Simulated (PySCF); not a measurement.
**Single-point calculation of H2Se**

System: H2Se, SMILES [SeH2].
Method: BLYP/def2-TZVPPD, RKS (PySCF 2.14.0).

The geometry comes from this level: GFN2-xTB.

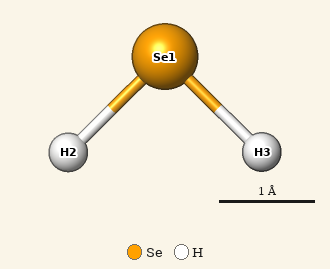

**Figure 1.** The structure as given in the input (ball-and-stick view, seen on its broad side; atoms are numbered from 1 in the order of the input).

Summary

- outcome: converged
- total energy: −2402.782442 hartree
- basis functions: 91
- HOMO: −5.83 eV
- LUMO: −0.81 eV
- dipole moment: 0.62 D
- hardware: 1 thread of Arm Neoverse V1, 24 GiB of memory available, shared host
- wall time: 6.3 s
- peak memory: 0.42 GiB

Input (job.py)
```python
from pyscf import gto, dft

system = gto.Mole()
system.atom = '''
Se     1.039179    -0.509149     0.519335
H      0.083998     2.023160     0.266489
H     -1.123178    -1.514030    -0.785805
'''
system.unit = 'bohr'
system.basis = 'def2-tzvppd'
system.verbose = 3
system.charge = 0
system.max_memory = 1860
system.build()

myscf = dft.RKS(system, xc='blyp')
myscf.grids.level = 5
myscf.conv_tol = 1e-10
myscf.kernel()
if not myscf.converged:
    myscf = myscf.newton().run(myscf.mo_coeff, myscf.mo_occ)

e_tot = myscf.e_tot
print('E(%s) = %.9f' % ('BLYP', e_tot))
```

Run as:
```bash
OMP_NUM_THREADS=1 python job.py
```

What the program printed
```
converged SCF energy = -2402.78244169149
E(BLYP) = -2402.782441691
```

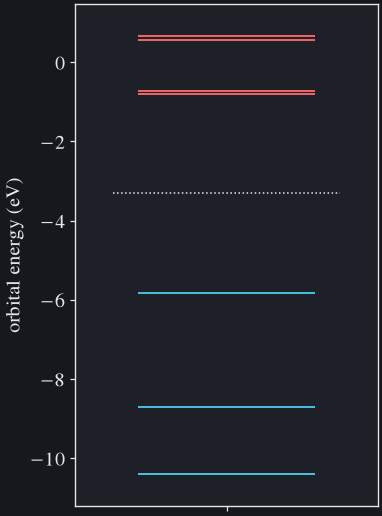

**Figure 2.** Orbital energies near the frontier; the dotted line parts filled from empty levels, and levels within 0.02 eV of each other stand side by side. Highest filled −5.83 eV, lowest empty −0.81 eV, 5.02 eV apart.
